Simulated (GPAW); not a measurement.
## Run report: SiNH3F (charge −1), property calculation

The run: property calculation of SiNH3F, charge −1, SMILES N[SiH-]F. Method and program: WC/real-space grid, scalar-relativistic datasets (GPAW 26.7.0).

The geometry comes from this level: GFN2-xTB. Figures and captions count atoms from 1; the log counts them from 0 in places.

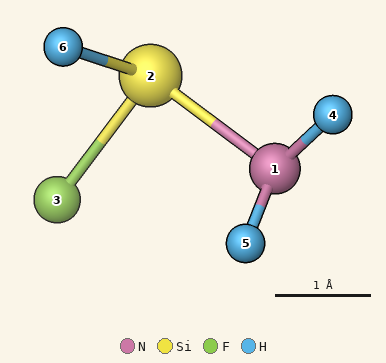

Figure 1. The structure (ball-and-stick view, seen at a tilt; atoms are numbered from 1 in the order of the input). Bond lengths as drawn: F–Si 1.72 Å, H–N 1.01 to 1.02 Å, H–Si 1.56 Å and N–Si 1.79 Å.

Summary:

- outcome: converged
- energy relative to the program's reference atoms: −31.0674 eV
- largest force: 0.739 eV/Å
- HOMO: 1.18 eV
- LUMO: 2.61 eV
- hardware: 1 thread of Arm Neoverse V2, 24 GiB of memory available, shared host
- wall time: 40 s
- peak memory: 0.89 GiB

Remarks:

Settings chosen away from the usual ones: nbands set to 150%; solver set to rmm-diis. Further notes kept with the run: highest occupied level above vacuum; datasets made with stock radii, not tested.

Input file (gs.py):
```python
from ase.io import read, write
from ase.units import Bohr
from gpaw import GPAW, setup_paths
from gpaw.atom.configurations import parameters
from gpaw.atom.generator import Generator

atoms = read("gs.xyz")
atoms.center(vacuum=6.0)

for symbol in ["F", "H", "N", "Si"]:
    Generator(symbol, xcname="WC", scalarrel=True, nofiles=True, txt=None).run(**parameters[symbol])
setup_paths.insert(0, ".")

gpaw_calc = GPAW(mode="fd",
                 h=0.2,
                 charge=-1,
                 legacy_gpaw=True,
                 nbands="150%",
                 maxiter=60,
                 eigensolver="rmm-diis",
                 xc="WC",
                 txt="-")
atoms.calc = gpaw_calc

energy = atoms.get_potential_energy()
print(f"Energy: {energy:.5f} eV")
forces = atoms.get_forces()
print("Forces (eV/Ang)")
for symbol, f in zip(atoms.symbols, forces):
    print(f'{symbol:2} {f[0]:9.4f} {f[1]:9.4f} {f[2]:9.4f}')
homo, lumo = gpaw_calc.get_homo_lumo()
print(f"HOMO                    {homo:.3f} eV")
print(f"LUMO: {lumo:.3f} eV")
print(f"Gap                     {lumo - homo:.3f} eV")
write("density.cube", atoms, data=gpaw_calc.get_all_electron_density(gridrefinement=2) * Bohr**3)
```

File gs.xyz:
```
6

N     -0.706270     0.064100    -0.656360
Si    -0.018400    -0.572650     0.864030
F      1.343770    -1.362790     0.175370
H     -1.421390     0.759670    -0.473570
H     -0.032070     0.487510    -1.296370
H      0.834370     0.624160     1.386900
```

Launch command:
```bash
OMP_NUM_THREADS=1 python gs.py
```

Log:
```
___ ___ ___ _ _ _
 |   |   |_  | | | |
 | | | | | . | | | |
 |__ |  _|___|_____|  26.7.0
 |___|_|

units:  Angstrom and eV
cores:  1
OpenMP: False

Versions:
  Python: 3.12.14
  ASE:    3.29.0
  Numpy:  2.5.5
  Scipy:  1.18.1
  Libxc:  7.0.0

        _gpaw.cpython-312-aarch64-linux-gnu.so

Input parameters:
  charge: -1
  eigensolver: rmm-diis
  h: 0.2
  maxiter: 60
  mode: fd
  nbands: 150%
  xc: WC

System changes: positions, numbers, cell, pbc, initial_charges, initial_magmoms

Initialize ...

species:
  N:
    name:    Nitrogen
    Z:       7.0
    valence: 5
    core:    2
    charge:  0.0  # [|e|]
    file:    N.WC
    compensation charges:
      type: gauss
      rc: 0.18  # [Å]
      lmax: 2
    cutoffs:
      filter: 1.11  # [Å]
      core: 0.96  # [Å]
    projectors
    | kind |    occ | energy [eV] | rcut [Å] |
    |------|--------|-------------|----------|
    |   2s |  2.000 |     -18.472 |    0.603 |
    |   2p |  3.000 |      -7.053 |    0.529 |
    |    s |        |       8.739 |    0.603 |
    |    p |        |      20.158 |    0.529 |
    |    d |        |       0.000 |    0.577 |

    Using partial waves for N as LCAO basis

  Si:
    name:    Silicon
    Z:       14.0
    valence: 4
    core:    10
    charge:  0.0  # [|e|]
    file:    Si.WC
    compensation charges:
      type: gauss
      rc: 0.33  # [Å]
      lmax: 2
    cutoffs:
      filter: 1.86  # [Å]
      core: 2.06  # [Å]
    projectors
    | kind |    occ | energy [eV] | rcut [Å] |
    |------|--------|-------------|----------|
    |   3s |  2.000 |     -10.776 |    1.058 |
    |   3p |  2.000 |      -4.051 |    1.058 |
    |    s |        |      16.435 |    1.058 |
    |    p |        |      23.161 |    1.058 |
    |    d |        |       0.000 |    1.058 |

    Using partial waves for Si as LCAO basis

  F:
    name:    Fluorine
    Z:       9.0
    valence: 7
    core:    2
    charge:  0.0  # [|e|]
    file:    F.WC
    compensation charges:
      type: gauss
      rc: 0.20  # [Å]
      lmax: 2
    cutoffs:
      filter: 1.14  # [Å]
      core: 0.74  # [Å]
    projectors
    | kind |    occ | energy [eV] | rcut [Å] |
    |------|--------|-------------|----------|
    |   2s |  2.000 |     -29.742 |    0.635 |
    |   2p |  5.000 |     -11.086 |    0.635 |
    |    s |        |      -2.530 |    0.635 |
    |    p |        |      16.125 |    0.635 |
    |    d |        |       0.000 |    0.635 |

    Using partial waves for F as LCAO basis

  H:
    name:    Hydrogen
    Z:       1.0
    valence: 1
    core:    0
    charge:  0.0  # [|e|]
    file:    H.WC
    compensation charges:
      type: gauss
      rc: 0.15  # [Å]
      lmax: 2
    cutoffs:
      filter: 0.85  # [Å]
      core: 0.53  # [Å]
    projectors
    | kind |    occ | energy [eV] | rcut [Å] |
    |------|--------|-------------|----------|
    |   1s |  1.000 |      -6.369 |    0.476 |
    |    s |        |      20.842 |    0.476 |
    |    p |        |       0.000 |    0.476 |

    Using partial waves for H as LCAO basis

Reference energy: -12105.890518  # eV

Spin-paired calculation

Convergence criteria:
 Maximum [total energy] change in last 3 cyles: 0.0005 eV / valence electron
 Maximum integral of absolute [dens]ity change: 0.0001 electrons / valence electron
 Maximum integral of absolute [eigenst]ate change: 4e-08 eV^2 / valence electron
 Maximum number of scf [iter]ations: 60
 (Square brackets indicate name in SCF output, whereas a 'c' in
 the SCF output indicates the quantity has converged.)

Symmetries present (total): 1

  ( 1  0  0)
  ( 0  1  0)
  ( 0  0  1)

1 k-point (Gamma)
1 k-point in the irreducible part of the Brillouin zone
       k-points in crystal coordinates                weights
   0:     0.00000000    0.00000000    0.00000000          1/1

Wave functions: Uniform real-space grid
  Kinetic energy operator: 6*3+1=19 point O(h^6) finite-difference Laplacian
  ScaLapack parameters: grid=1x1, blocksize=None
  Wavefunction extrapolation:
    Improved wavefunction reuse through dual PAW basis

Occupation numbers: # Zero width

Eigensolver
   RMM-DIIS eigensolver
       keep_htpsit: True
       DIIS iterations: 3
       Threshold for DIIS: 1.0e-16
       Limit lambda: False
       use_rayleigh: False
       trial_step: 0.1

Densities:
  Coarse grid: 72*72*72 grid
  Fine grid: 144*144*144 grid
  Total Charge: -1.000000

Density mixing:
  Method: separate
  Backend: msr1
  Linear mixing parameter: 0.05
  old densities: 10
  Width of damping distribution: 1.1
  Damping of long wavelength oscillations: 1  # (no daming)

Hamiltonian:
  XC and Coulomb potentials evaluated on a 144*144*144 grid
  Using the WC Exchange-Correlation functional
  Interpolation: tri-quintic (5. degree polynomial)
  Poisson solver: FastPoissonSolver using
    Stencil: 6*3+1=19 point O(h^6) finite-difference Laplacian
    FFT axes: []
    FST axes: [np.int64(0), np.int64(1), np.int64(2)]

XC parameters: WC with 2 nearest neighbor stencil

Memory estimate:
  Process memory now: 420.98 MiB
  Calculator: 275.28 MiB
    Density: 131.50 MiB
      Arrays: 72.39 MiB
      Localized functions: 4.50 MiB
      Mixer: 54.61 MiB
    Hamiltonian: 47.70 MiB
      Arrays: 47.35 MiB
      XC: 0.00 MiB
      Poisson: 0.00 MiB
      vbar: 0.35 MiB
    Wavefunctions: 96.08 MiB
      Arrays psit_nG: 40.96 MiB
      Eigensolver: 54.61 MiB
      Projections: 0.01 MiB
      Projectors: 0.51 MiB

Total number of cores used: 1

Number of atoms: 6
Number of atomic orbitals: 15
Number of bands in calculation: 15
Number of valence electrons: 20
Bands to converge: occupied

... initialized

Initializing position-dependent things.

Density initialized from atomic densities
Creating initial wave functions:
  15 bands from LCAO basis set

          .-----------------------------------.
         /|                                   |
        / |                                   |
       /  |                                   |
      /   |                                   |
     /    |                                   |
    /     |                                   |
   /      |                                   |
  /       |                                   |
 *        |                                   |
 |        |                                   |
 |        |               H                   |
 |        |                                   |
 |        |          H Si                     |
 |        |           N   F                   |
 |        |             H                     |
 |        |                                   |
 |        |                                   |
 |        .-----------------------------------.
 |       /                                   /
 |      /                                   /
 |     /                                   /
 |    /                                   /
 |   /                                   /
 |  /                                   /
 | /                                   /
 |/                                   /
 *-----------------------------------*

Atomic positions and initial magnetic moments

Positions:
   0 N      6.715120    7.426890    6.640010    ( 0.0000,  0.0000,  0.0000)
   1 Si     7.402990    6.790140    8.160400    ( 0.0000,  0.0000,  0.0000)
   2 F      8.765160    6.000000    7.471740    ( 0.0000,  0.0000,  0.0000)
   3 H      6.000000    8.122460    6.822800    ( 0.0000,  0.0000,  0.0000)
   4 H      7.389320    7.850300    6.000000    ( 0.0000,  0.0000,  0.0000)
   5 H      8.255760    7.986950    8.683270    ( 0.0000,  0.0000,  0.0000)

Unit cell:
           periodic     x           y           z      points  spacing
  1. axis:    no    14.765160    0.000000    0.000000    72     0.2051
  2. axis:    no     0.000000   14.122460    0.000000    72     0.1961
  3. axis:    no     0.000000    0.000000   14.683270    72     0.2039

  Lengths:  14.765160  14.122460  14.683270
  Angles:   90.000000  90.000000  90.000000

Effective grid spacing dv^(1/3) = 0.2017

iter:   1 00:00:04   -26.516188
iter:   2 00:00:06   -31.633737   +0.17  -0.84
iter:   3 00:00:07   -30.963215   -0.29  -0.86
iter:   4 00:00:09   -30.975865   -0.66  -1.19
iter:   5 00:00:11   -31.033634   -1.15  -1.58
iter:   6 00:00:13   -31.059486   -1.42  -1.98
iter:   7 00:00:14   -31.064719   -2.51  -2.37
iter:   8 00:00:16   -31.066010c  -2.87  -2.66
iter:   9 00:00:18   -31.067018c  -3.11  -2.87
iter:  10 00:00:19   -31.067248c  -3.94  -3.10
iter:  11 00:00:21   -31.067345c  -4.35  -3.43
iter:  12 00:00:23   -31.067375c  -4.57  -3.42
iter:  13 00:00:24   -31.067396c  -4.61  -3.54
iter:  14 00:00:26   -31.067408c  -5.24  -4.04c
iter:  15 00:00:28   -31.067415c  -5.41  -3.87
iter:  16 00:00:29   -31.067413c  -5.95  -4.11c
iter:  17 00:00:31   -31.067411c  -6.24  -4.13c
iter:  18 00:00:33   -31.067413c  -6.40  -4.66c
iter:  19 00:00:34   -31.067410c  -6.82  -4.58c
iter:  20 00:00:36   -31.067412c  -7.24  -4.79c
iter:  21 00:00:38   -31.067410c  -7.43c -4.94c

Converged after 21 iterations.

Dipole moment: (-7.461384, -6.425212, -8.131817) |e|*Ang

Energy contributions relative to reference atoms: (reference = -12105.890518)

Kinetic:        +34.137860
Potential:      -33.110061
External:        +0.000000
XC:             -33.032169
Entropy (-ST):   +0.000000
Local:           +0.936960
SIC:             +0.000000
--------------------------
Free energy:    -31.067410
Extrapolated:   -31.067410

 Band  Eigenvalues  Occupancy
    0    -22.69375    2.00000
    1    -15.66475    2.00000
    2     -7.13801    2.00000
    3     -6.67843    2.00000
    4     -4.80512    2.00000
    5     -4.26152    2.00000
    6     -3.69893    2.00000
    7     -2.71598    2.00000
    8     -1.01085    2.00000
    9      1.18184    2.00000
   10      2.61153    0.00000
   11      2.99903    0.00000
   12      3.05782    0.00000
   13      3.33008    0.00000
   14      3.48922    0.00000

Fermi level: 1.89668

Gap: 1.430 eV
Transition (v -> c):
  (s=0, k=0, n=9, [0.00, 0.00, 0.00]) -> (s=0, k=0, n=10, [0.00, 0.00, 0.00])
No difference between direct/indirect transitions
Energy: -31.06741 eV

Forces in eV/Ang:
  0 N     0.28078    0.06285   -0.42107
  1 Si    0.17994   -0.50131    0.51163
  2 F    -0.42372   -0.21903   -0.22290
  3 H    -0.36196    0.11046    0.02461
  4 H     0.16885    0.13115   -0.06845
  5 H     0.19165    0.28135    0.05772

Forces (eV/Ang)
N     0.2808    0.0628   -0.4211
Si    0.1799   -0.5013    0.5116
F    -0.4237   -0.2190   -0.2229
H    -0.3620    0.1105    0.0246
H     0.1688    0.1312   -0.0684
H     0.1916    0.2813    0.0577
HOMO                    1.182 eV
LUMO: 2.612 eV
Gap                     1.430 eV
```

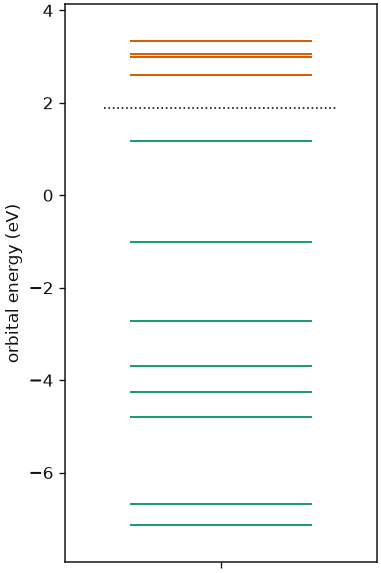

Figure 2. Orbital energies near the frontier; the dotted line parts filled from empty levels, and levels within 0.02 eV of each other stand side by side. Highest filled 1.18 eV, lowest empty 2.61 eV, 1.43 eV apart.
